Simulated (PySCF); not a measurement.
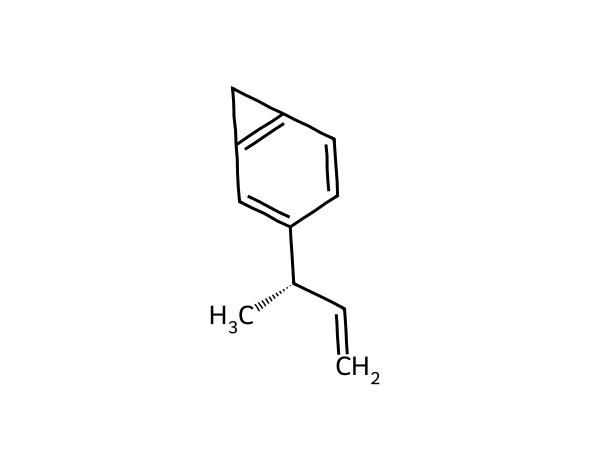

Figure drawn from computed geometries.

Question: Give its SMILES.

Answer: C=C[C@H](C)c1ccc2c(c1)C2

Question: Give the formula, hydrogens included.

Answer: C11H12.

Question: An optimisation with PBE0-D3(BJ)/def2-SVP gave a structure of which point group?

Answer: C1.

The PBE0-D3(BJ)/def2-SVP geometry optimisation behind this (23 atoms in its input) needed 4.9 min on one thread (processor not recorded).
